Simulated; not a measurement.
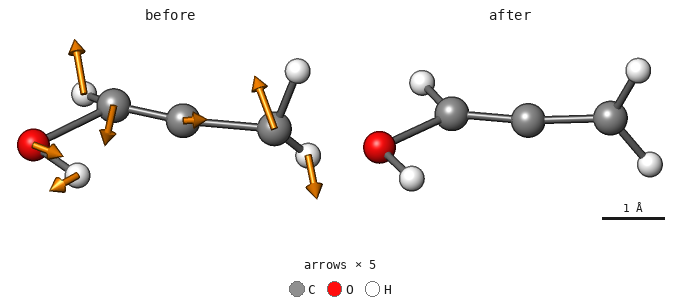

The structure of C₃H₄O before (left) and after (right) a relaxation, at one scale. The orange arrows give the displacements, 5 times their true length.

The picture is a ball-and-stick view, seen from a free direction.

Theory: RKS LC-wPBE/def2-mTZVP.

Input
```yaml
crystal:
  periodic: [false, false, false]
  atoms:
    - {symbol: C, position_ang: [-0.782734, 1.525639, -0.186048]}
    - {symbol: C, position_ang: [0.021963, 0.269614, -0.046381]}
    - {symbol: C, position_ang: [0.787611, -0.634744, -0.033612]}
    - {symbol: O, position_ang: [0.424288, -2.127129, 0.468947]}
    - {symbol: H, position_ang: [-1.136072, 1.638726, -1.319085]}
    - {symbol: H, position_ang: [-0.676889, 2.231309, 0.336476]}
    - {symbol: H, position_ang: [1.720085, -0.753922, 0.122662]}
    - {symbol: H, position_ang: [-0.622212, -1.763430, 0.600144]}
basis:
  gaussian: {orbitals: def2-mTZVP}
hamiltonian: {xc: {name: LC-wPBE}}
relax: {f_tol: 0.0001, max_steps: 2}
```

Command:
```bash
dft run in.yaml --threads 2 --pin off --events-out ev --progress --plain --max-ram 4352MiB
```

Describe what moved and what it gained.

The relaxation stopped without meeting its thresholds, so the last structure isn't shown to be converged. The input was poor on purpose: steps. After 1 geometry step the energy has fallen by 100.2 kcal/mol. The largest force component goes from 17 to 4.8 eV/Å. H7 moves most after the best rigid fit: 0.19 Å. Largest moves by element: H 0.19 Å, C 0.19 Å, O 0.11 Å. Near-neighbour distances that change, for instance: C1–H6 0.884 → 1.082 Å, C1–C2 1.498 → 1.344 Å, C3–H7 0.953 → 1.080 Å, C3–O4 1.616 → 1.521 Å. Bond angles that change, for instance: C3–O4–H8 86.9° → 99.2°, C2–C1–H5 109.1° → 120.7°, O4–C3–H7 93.1° → 103.3°. Cost: 3 s on 2 threads of Arm Neoverse V1, on a shared host.
